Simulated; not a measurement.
# Charge state +2 of F_N in AlN (F-43m), part 2 of 2

Wanted: the geometry of F_N at charge +2 in AlN (F-43m), and the states that it brings. We take a cell of 54 host atoms with 1 N taken out and 1 F put in.

Plane-wave PAW DFT, r2SCAN, HSE06 and PBE0; relaxation and single points of a defect supercell at fixed charge in a uniform background.

So far: Starting point; Relaxing the atoms, r2SCAN.

### 3. Relaxing the atoms, HSE06

Level of this step: plane-wave PAW DFT, HSE06; relaxation of all atoms of a supercell at fixed charge in a uniform background; PAW set soft_1.

A change of functional changes the forces, most of all where a carrier localises, so the structure is relaxed again under HSE06.

File qp2.hrelax/input.yaml:

```yaml
crystal:
  checkpoint: "../qp2.relax.run"
  host: checkpoint
total_charge: 2
basis:
  ecutwfc: 420
  xc_grid: 2
hamiltonian:
  xc: hse06
  pseudopotentials: { kind: paw, paw: { folder: soft_1 } }
kpoints:
  mp_grid: { grid: [1, 1, 1], shift: [0.25, 0.25, 0.25] }
scf:
  occupations: { method: fixed }
  max_iter: 80
output:
  forces: true
  charged_corrections:
    epsilon: 4.64
    static_epsilon: 8.51
    defect_position: [0.416667, 0.416667, 0.416667]
relax:
  f_tol: 0.03
  max_steps: 40
  escape_saddle: false
checkpoint:
  write: "../qp2.hrelax.run"
  compress: false
  write_wavefunctions: true
  write_every: 100000
```

On the command line:

```console
> dft run input.yaml --threads 8 --pin off --max-ram 18841MiB --backend cpu --events-out ev --progress --plain --runs-dir out
```

Numbers of over 12 decimals in the logs are rounded to 6 here.

The program printed:

```text
[...]
Warning: kpoints.mp_grid.shift: disabling space-group detection — at a shift other than 0 and half a step a hybrid functional's run that is held to the crystal's symmetry can end above its lowest state, and by default nothing tells of it, so the full k-mesh [...]
crystal.checkpoint: the structure is that of <dir>, a `relax` run, at its step 5: its result, under r2scan at a charge of 2 e; 54 atoms read, 0 with a starting moment; this deck's functional is hse06; no density is read with it (checkpoint.read); [...]
exact exchange: scf.exx.singularity resolves to wigner_seitz, which cuts the screened interaction at the faces of the exchange supercell's Wigner-Seitz cell, so that each pair interacts once, at the shortest of its separations (the periodic images that this [...]
[...]
davidson cushion auto → on  (no smearing: the cushion is to keep the highest requested band from converging to the state above it; pin scf.eigensolver.cushion to override)
Crystal: 54 atoms, lattice volume = 563.102 Å³
Basis set: ecut = 420 eV, 10969 PW (Γ), exchange–correlation on 128×128×128 points (8 copies of the dense FFT grid, shifted against one another)
Bands: 162, of which v1, the nominal top of the filled ones, is band 108 counted from 1 (107 counted from 0)
Symmetry: 1 space group operations
k-points: 1
[...]
SCF iter   1: F=—  HF=-25454.585969 eV  |F-HF|=—  |Δ(HF+E_count)|=         —  Δρ=1.79e-1  dr2=2.33e2  ethr=1.00e-1  ⟨swp⟩=5.0  Hψ=644  notcnv=0
[...]
SCF iter  12: F=-25391.376848 eV  HF=-25391.376848 eV  |F-HF|=3.03e-8  |Δ(HF+E_count)|=   2.39e-7  Δρ=2.93e-6  dr2=5.15e-8  ethr=1.17e-10  ⟨swp⟩=5.0  Hψ=537  notcnv=0
SCF 1 converged in 12 iterations: F = -25391.376848 eV  dr2 = 5.15e-8
[...]
Exchange kernel: α = 0.2500, screened, ω = 0.2079 Å⁻¹, Wigner–Seitz truncation, v(0) = 812.2802 eV·Å³, q-mesh 1×1×1, nearest image of the exchange supercell L = 9.27 Å, pair-density grid 40×40×40, without the augmentation charges, whose exchange is taken in [...]
Frozen-core exchange: fock
[...]
SCF iter   7: F=-25403.786643 eV  HF=-25403.786643 eV  |F-HF|=4.92e-7  |Δ(HF+E_count)|=   6.75e-6  Δρ=1.98e-5  dr2=5.19e-6  ethr=1.52e-8  ⟨swp⟩=3.0  Hψ=361  notcnv=0
SCF 2 stopped early in 7 iterations: F = -25403.786643 eV  dr2 = 5.19e-6
  Residual-converged pass: ⟨swp⟩=3.0  Hψ=411  notcnv=0  max |occ|·‖R‖ = 3.7e-6 eV (tolerance 6.7e-6 eV)  dr2=5.24e-6  dr2_onsite=1.39e-7  max |Δocc| = 0.0e0
hybrid outer 1: dexx = +7.747e-2 eV, tail = 3.85e-5 eV
SCF iter   1: F=—  HF=-25403.786374 eV  |F-HF|=—  |Δ(HF+E_count)|=         —  Δρ=2.91e-5  dr2=3.82e-6  ethr=8.91e-8  ⟨swp⟩=5.0  Hψ=401  notcnv=0
[...]
SCF iter   3: F=-25403.786373 eV  HF=-25403.786373 eV  |F-HF|=1.83e-8  |Δ(HF+E_count)|=   2.12e-8  Δρ=4.14e-6  dr2=5.54e-8  ethr=5.69e-11  ⟨swp⟩=5.0  Hψ=484  notcnv=0
SCF 3 converged in 3 iterations: F = -25403.786373 eV  dr2 = 5.54e-8
[...]
hybrid outer 2: dexx = +2.530e-7 eV, tail = 1.16e-7 eV, Δε = 1.35e-3 eV (about 8.81e-5 eV left of the loop's levels), ΔF = 1.64e-3 eV/Å (tail 5.27e-4)
relax step   1: F+E_penalty+E_count = -25403.78637374 eV  Δ(F+E_penalty+E_count) = +0.000e0 eV  max|allowed force component| = 3.813e-2 eV/Å  Δτ_max = 0.0000 Å  (22 SCF iters, accepted)
[...]
SCF iter   6: F=-25403.786682 eV  HF=-25403.786682 eV  |F-HF|=2.71e-8  |Δ(HF+E_count)|=   1.42e-7  Δρ=3.33e-6  dr2=5.95e-8  ethr=1.62e-11  ⟨swp⟩=4.0  Hψ=777  notcnv=0
SCF 4 converged in 6 iterations: F = -25403.786682 eV  dr2 = 5.95e-8
[...]
hybrid outer 1: dexx = +1.081e-4 eV, tail = 1.54e-7 eV
SCF iter   1: F=—  HF=-25403.786680 eV  |F-HF|=—  |Δ(HF+E_count)|=         —  Δρ=4.06e-6  dr2=5.50e-8  ethr=4.63e-10  ⟨swp⟩=6.0  Hψ=375  notcnv=0
SCF iter   2: F=-25403.786680 eV  HF=-25403.786680 eV  |F-HF|=9.31e-10  |Δ(HF+E_count)|=   1.31e-8  Δρ=1.20e-6  dr2=3.60e-9  ethr=2.53e-11  ⟨swp⟩=5.0  Hψ=420  notcnv=0
SCF 5 converged in 2 iterations: F = -25403.786680 eV  dr2 = 3.60e-9
[...]
relax step   2: F+E_penalty+E_count = -25403.78668038 eV  Δ(F+E_penalty+E_count) = -3.066e-4 eV  max|allowed force component| = 1.526e-2 eV/Å  Δτ_max = 0.0023 Å  (8 SCF iters, accepted)
hybrid SCF converged: 2 outer / 8 inner (+0 warm-up), last move |dexx| = 2.03e-9 eV, tail = 7.59e-9 eV
Stability not checked: this state was not tested for a lower state beside it, because the functional holds exact exchange (a hybrid, or Hartree-Fock), whose exchange loop this test does not read (fock_operator; see scf.lower_state_search)
Free energy (F): -25403.786680 eV
[...]
Internal energy: -25403.786680 eV  (E = F + TS)
E sigma→0 (E₀):  -25403.786680 eV
Fermi energy:    6.040807 eV
[...]
--- Forces (eV/Å), atoms counted from 1 ---
  atom   1  Al    -0.00209863    -0.00166975    -0.00317669
  atom   2  N      0.00341068     0.00145432     0.00397448
  [... 24 atoms left out ...]
  atom  27  Al    -0.00881382    -0.00663464    -0.00884389
  atom  28  F      0.00024467    -0.01042406     0.00875670
  atom  29  Al     0.01246903     0.01261960    -0.01525086
  atom  30  N     -0.00302143    -0.00155421    -0.00470380
  [... 1 atom left out ...]
  atom  32  N      0.00814431     0.00333367     0.00097532
  atom  33  Al     0.00101944    -0.00503847     0.00066100
  atom  34  N      0.00133672    -0.00448274     0.00047003
  [... 9 atoms left out ...]
  atom  44  N      0.00402514     0.01031573    -0.00177506
  atom  45  Al    -0.01126060     0.00506952     0.01018884
  atom  46  N     -0.00618687    -0.00036005    -0.00000005
  [... 8 atoms left out ...]
  max |Σ_I F_I| component: 5.06e-4 eV/Å
--- Charged-cell corrections in eV (Makov–Payne, q = +2.000 e, ε = 8.510) ---
[...]
E_corr1          = +1.183667  (monopole, q²α_M/2εL)
[...]
--- Band table (eV) ---
[...]
guard bands above this table: 15 of the run's 162 bands. The solve was not asked for them (output.publish_guard_bands: true or output.eigenvalues: true publishes all)
--- Relaxed structure (2 steps of the walk, 2 accepted, 0 SCFs on fresh bases) ---
  F+E_penalty+E_count = -25403.78668038 eV   max|allowed force component| = 1.526e-2 eV/Å
  atoms:
    - { symbol: Al, position: [-0.001184, -0.001006, -0.000247] }
    - { symbol: N, position: [0.082761, 0.082937, 0.083700] }
    [... 24 atoms left out ...]
    - { symbol: Al, position: [0.322347, 0.322507, 0.323323] }
    - { symbol: F, position: [0.416054, 0.415505, 0.417538] }
    - { symbol: Al, position: [0.322729, 0.322883, 0.696422] }
    - { symbol: N, position: [0.416682, 0.416869, 0.748862] }
    [... 1 atom left out ...]
    - { symbol: N, position: [0.416683, 0.748112, 0.083884] }
    - { symbol: Al, position: [0.322456, 0.696466, 0.323410] }
    - { symbol: N, position: [0.416694, 0.748154, 0.417629] }
    [... 9 atoms left out ...]
    - { symbol: N, position: [0.747881, 0.416864, 0.083938] }
    - { symbol: Al, position: [0.695814, 0.322732, 0.323608] }
    - { symbol: N, position: [0.747929, 0.416857, 0.417648] }
    [... 8 atoms left out ...]
```

Elapsed: 53 s, on 8 threads of Arm Neoverse V2, shared host; peak memory 1.3 GiB.

No atom moved by 0.005 Å in the relaxation.

The largest force component ends at 0.0153 eV/Å, within the tolerance of 0.03 eV/Å. The energy fell by 0.00 eV.

Neighbours of F28 at the end:

```tsv
atom	distance (Å)
Al29	2.111
Al45	2.117
Al27	2.126
Al33	2.126
N24	3.076
N22	3.077
N40	3.079
N12	3.079
N30	3.080
N10	3.081
N26	3.083
N46	3.083
N44	3.084
N16	3.085
N34	3.087
N32	3.088
```

### 4. Single point

The relaxed structure is kept and the sampling changed to a 2×2×2 shifted mesh. This run also reports how far each state near the gap is spread.

The sampling is now a 2×2×2 shifted mesh.

File qp2.hyb/input.yaml:

```yaml
crystal:
  checkpoint: "../qp2.hrelax.run"
  host: checkpoint
total_charge: 2
basis:
  ecutwfc: 420
  xc_grid: 2
hamiltonian:
  xc: hse06
  pseudopotentials: { kind: paw, paw: { folder: soft_1 } }
kpoints:
  mp_grid: { grid: [2, 2, 2], shift: [0.5, 0.5, 0.5] }
scf:
  occupations: { method: fixed }
  max_iter: 80
output:
  forces: true
  charged_corrections:
    epsilon: 4.64
    static_epsilon: 8.51
    defect_position: [0.416667, 0.416667, 0.416667]
  eigenvalues: true
  eigenstates: { localisation: true }
  populations: true
checkpoint:
  read: "../qp2.hrelax.run"
  write: "../qp2.hyb.run"
  compress: false
  write_wavefunctions: false
  write_every: 100000
```

The program printed:

```text
[...]
Crystal: 54 atoms, lattice volume = 563.102 Å³
Basis set: ecut = 420 eV, 10969 PW (Γ), exchange–correlation on 128×128×128 points (8 copies of the dense FFT grid, shifted against one another)
Bands: 162, of which v1, the nominal top of the filled ones, is band 108 counted from 1 (107 counted from 0)
Symmetry: 1 space group operations
[...]
k-points: 4 of 8 (time reversal used)
[...]
Stability of the state it starts from, as read at its close in the unpolarized treatment: not read, because the functional holds exact exchange (a hybrid, or Hartree-Fock), whose exchange loop this test does not read (fock_operator)
[...]
SCF iter   5: F=-25393.819870 eV  HF=-25393.819863 eV  |F-HF|=6.61e-6  |Δ(HF+E_count)|=   6.33e-4  Δρ=9.46e-5  dr2=3.07e-5  ethr=1.33e-8  ⟨swp⟩=5.2  Hψ=3777  notcnv=0
SCF 1 stopped early in 5 iterations: F = -25393.819870 eV  dr2 = 3.07e-5
[...]
Frozen-core exchange: fock
[...]
[... 9 atoms left out ...]
  atom  44  N     -0.03484599    -0.04255739    -0.03315080
  atom  45  Al     0.04818998     0.01909976     0.02423966
  atom  46  N     -0.03256138    -0.04618974    -0.04588591
  [... 8 atoms left out ...]
  max |Σ_I F_I| component: 8.82e-5 eV/Å
--- Charged-cell corrections in eV (Makov–Payne, q = +2.000 e, ε = 4.640 of the electrons, 8.510 with the ions) ---
[...]
E_corr1          = +2.170906  (monopole, q²α_M/2εL)
  F Makov-Payne    = n/a  (the rows are of the electrons' constant alone; dft place-levels tells what screens the charge)
[...]
--- Band table (eV) ---
[...]
[... further k-points left out ...]
--- Löwdin populations: 54 sites ---
  site symbol       q [e]
     0     Al      1.8852
     1      N      6.0064
  [... 24 atoms left out ...]
    26     Al      1.8084
    27      F      7.4179
    28     Al      1.8082
    29      N      6.0162
  [... 1 atom left out ...]
    31      N      6.0162
    32     Al      1.8088
    33      N      6.0161
  [... 9 atoms left out ...]
    43      N      6.0162
    44     Al      1.8085
    45      N      6.0162
  [... 8 atoms left out ...]
  spilling = 0.007649 (of n_electrons = 216.000000)
[key lines of the parts left out:]
Free energy (F): -25405.988580 eV
Fermi energy:    6.022852 eV
```

Wall time 3 min (8 threads); peak memory 7.6 GiB; 22 min of CPU time.

Reading the cycles: dr2 is the Hartree energy of the density residual (eV), the measure of convergence; HF is the Harris–Foulkes estimate of the energy, which meets the free energy F at convergence.

Under HSE06 at a 2×2×2 shifted mesh the largest force component on this structure is 0.06 eV/Å.

States next to the filling edge at the first k-point, on the run's own zero (eigenstates.tsv). The participation number counts the atoms that a state is spread over, of 54; bands count from 0.

```tsv
spin	band	energy (eV)	occupation	participation	largest share on	share
both	102	5.662	2.00	27.4	N48	0.07
both	103	5.662	2.00	30.1	N6	0.06
both	104	5.757	2.00	28.4	N52	0.06
both	105	5.758	2.00	28.5	N48	0.06
both	106	6.022	2.00	24.1	N4	0.07
both	107	6.023	2.00	24.1	N8	0.07
both	108	11.060	0.00	20.2	F28	0.15
both	109	11.734	0.00	45.5	Al27	0.04
both	110	11.830	0.00	46.0	Al3	0.04
both	111	11.833	0.00	46.0	Al7	0.04
both	112	12.356	0.00	45.3	Al33	0.04
```

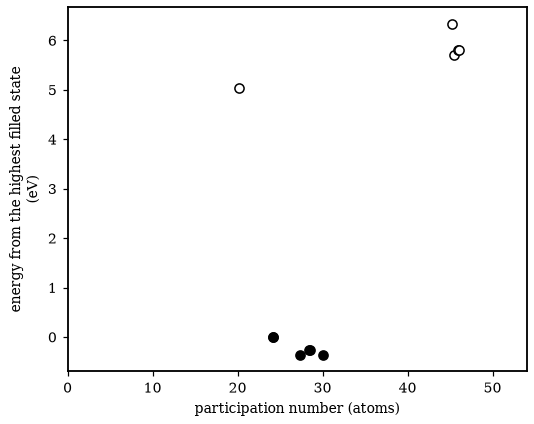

States next to the filling edge at the first k-point: energy against spread. Filled marks are occupied, open marks empty.

Under HSE06 at the first k-point of a 2×2×2 shifted mesh, the highest filled state is spread over 24 of 54 atoms, and the lowest empty one, 5.04 eV above it, is spread over 20 of 54 atoms.

Valence electrons by atom (Löwdin), nearest atoms first, with the excess over far atoms of the same element, which can also hold differences between inequivalent host sites (the log counts sites from 0):

```tsv
atom	distance from the centre (Å)	electrons	excess
F28	0.01	7.418	-
Al45	2.11	1.808	-0.078
Al29	2.12	1.808	-0.078
Al33	2.12	1.809	-0.077
Al27	2.13	1.808	-0.078
N46	3.08	6.016	0.002
N44	3.08	6.016	0.002
N34	3.08	6.016	0.002
```

### 5. Single point on the relaxed structure, PBE0

PBE0 on the same structure is run to see how far the result rests on the functional.

qp2.hyb2/input.yaml, as its differences from qp2.hyb/input.yaml of step 4:

```diff
@@ -8,3 +8,3 @@
 hamiltonian:
-  xc: hse06
+  xc: pbe0
   pseudopotentials: { kind: paw, paw: { folder: soft_1 } }
@@ -22,7 +22,5 @@
   eigenvalues: true
-  eigenstates: { localisation: true }
-  populations: true
 checkpoint:
   read: "../qp2.hrelax.run"
-  write: "../qp2.hyb.run"
+  write: "../qp2.hyb2.run"
   compress: false
```

The program printed:

```text
[...]
Warning: checkpoint.read: hamiltonian.xc differs: saved hse06, current pbe0; the SCF iterates under this deck's functional from the saved state
Warning: checkpoint.read: where the exact-exchange loop starts from the saved orbitals it accepts no state on its first cycle, because this run solves another Hamiltonian than the state is shown to have been converged in: a small first step does not show that [...]
[...]
Crystal: 54 atoms, lattice volume = 563.102 Å³
Basis set: ecut = 420 eV, 10969 PW (Γ), exchange–correlation on 128×128×128 points (8 copies of the dense FFT grid, shifted against one another)
Bands: 162, of which v1, the nominal top of the filled ones, is band 108 counted from 1 (107 counted from 0)
Symmetry: 1 space group operations
[...]
k-points: 4 of 8 (time reversal used)
[...]
Internal energy: -25412.359719 eV  (E = F + TS)
E sigma→0 (E₀):  -25412.359719 eV
Fermi energy:    5.635660 eV
[...]
--- Forces (eV/Å), atoms counted from 1 ---
  atom   1  Al     0.03597511     0.03640333     0.03488520
  atom   2  N     -0.03753008    -0.03949885    -0.03695320
  [... 24 atoms left out ...]
  atom  27  Al     0.02825355     0.03026876     0.02831070
  atom  28  F      0.01253178     0.00084362     0.02153441
  atom  29  Al     0.02726279     0.02736427     0.04332722
  atom  30  N     -0.05099590    -0.04946067    -0.03506864
  [... 1 atom left out ...]
  atom  32  N     -0.04118681    -0.03310581    -0.03227914
  atom  33  Al     0.01529543     0.05388475     0.01496765
  atom  34  N     -0.04662289    -0.03459286    -0.04754745
  [... 9 atoms left out ...]
  atom  44  N     -0.03267724    -0.03854629    -0.03520565
  atom  45  Al     0.04744585     0.01964112     0.02476658
  atom  46  N     -0.03644616    -0.04829040    -0.04799327
  [... 8 atoms left out ...]
  max |Σ_I F_I| component: 3.74e-5 eV/Å
[...]
E_corr1          = +2.170906  (monopole, q²α_M/2εL)
[...]
--- Band table (eV) ---
[...]
[... further k-points left out ...]
[key lines of the parts left out:]
Free energy (F): -25412.359719 eV
```

Wall time 2.9 min (8 threads); peak memory 7.6 GiB.

Under PBE0 at a 2×2×2 shifted mesh the largest force component on this structure is 0.06 eV/Å. Filled and empty levels lie 5.61 eV apart.

### 6. What came out

| Property | Result |
| --- | --- |
| charge | +2 |
| total moment | none, the run has no spin polarisation |
| energy gained in the first finished relaxation of this state as set up | 3.87 eV, from the randomly displaced start |
| largest displacement from the ideal sites (HSE06) | 0.23 Å, counted against the far atoms |
| neighbours of F28 (HSE06) | Al 2.11, Al 2.12, Al 2.13, Al 2.13, N 3.08, N 3.08, N 3.08, N 3.08, N 3.08, N 3.08, N 3.08, N 3.08, N 3.08, N 3.09 Å |
| move of F28 off its site | 0.01 Å |
| highest filled state at the first k-point | spread over 24 of 54 atoms |
| lowest empty state at the first k-point | 5.04 eV above it, spread over 20 of 54 atoms |

At charge +2 the cell relaxes by 3.87 eV from its start (a figure that depends in part on that start) in its first finished relaxation; after the last one (HSE06) atoms stand up to 0.23 Å from the ideal sites; at the first k-point the highest filled state is spread over 24 of 54 atoms and the lowest empty one lies 5.04 eV above it. The energy fell by 3.870 eV from the randomly displaced start; against the sites as typed, Al27 ends farthest off, by 0.23 Å, once the mean shift is taken out. Limits: the structures are those of HSE06.

[Logs are printed without paths, hosts, clocks, repeated set-up lines and the standing remarks that a program may print on its own settings, such as how far it seeks lower states.]

[Hosts, paths, dates, database ids (printed as entryN), source tags and the programs' standing remarks are cut or masked in the printed files.]

[A defect's name tells the site on which it was built; relaxed atoms can leave that site.]

[For some hosts the program warned that the k-mesh of the response run may be too coarse for force constants and the static dielectric constant; such warnings are not shown here.]
